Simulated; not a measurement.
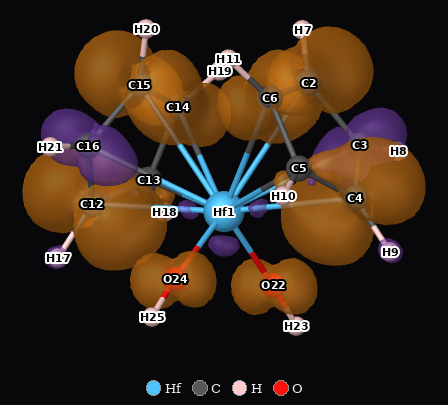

The picture shows: C10H12HfO2 (HfCp2(OH)2) (charge +1, doublet). Isosurfaces of the spin density (α minus β) at +0.015 (orange) and −0.015 e/Å³ (purple), seen at a tilt.

Geometry: PBE-D4/def2-SVP; core potentials replace the inner electrons of Hf.

These are results of an electronic-structure code, UKS PBE0-D4/def2-SVP, not measurements.

| atom | x (Å) | y (Å) | z (Å) |
| --- | --- | --- | --- |
| Hf | 0.7218 | -0.0003 | -0.0026 |
| C | -1.4649 | 0.4855 | 1.4392 |
| C | -0.4029 | 1.2508 | 1.9765 |
| C | 0.5550 | 0.3392 | 2.5171 |
| C | 0.0833 | -1.0103 | 2.2811 |
| C | -1.1508 | -0.9252 | 1.6171 |
| H | -2.4037 | 0.8829 | 1.0339 |
| H | -0.3385 | 2.3453 | 2.0058 |
| H | 1.4784 | 0.6103 | 3.0463 |
| H | 0.5967 | -1.9279 | 2.5920 |
| H | -1.7969 | -1.7679 | 1.3411 |
| C | 0.5356 | -0.3459 | -2.5203 |
| C | 0.0725 | 1.0067 | -2.2844 |
| C | -1.1574 | 0.9297 | -1.6114 |
| C | -1.4773 | -0.4788 | -1.4279 |
| C | -0.4227 | -1.2511 | -1.9707 |
| H | 1.4539 | -0.6229 | -3.0552 |
| H | 0.5882 | 1.9209 | -2.6013 |
| H | -1.7969 | 1.7764 | -1.3324 |
| H | -2.4155 | -0.8704 | -1.0155 |
| H | -0.3643 | -2.3460 | -1.9976 |
| O | 1.9402 | 1.4887 | -0.0168 |
| H | 2.6129 | 2.1839 | -0.0261 |
| O | 1.9397 | -1.4899 | 0.0034 |
| H | 2.6136 | -2.1838 | 0.0088 |

**Describe the spin distribution.**

The unpaired spin (1 electron) lies mostly on C4 (about 0.2), C12 (about 0.2), C2 (about 0.1), C15 (about 0.1), C6 (about 0.1) and C14 (about 0.1), in electrons by Hirshfeld's partition.

The PBE0-D4/def2-SVP single point behind this (25 atoms in its input) took 8.5 s on 4 threads of AMD EPYC 9R45. Launch command: `dft run in.yaml --threads 4 --pin off --events-out ev --progress --plain --max-ram 6963MiB`. The host was shared, so the time is rough. The program was a development build.
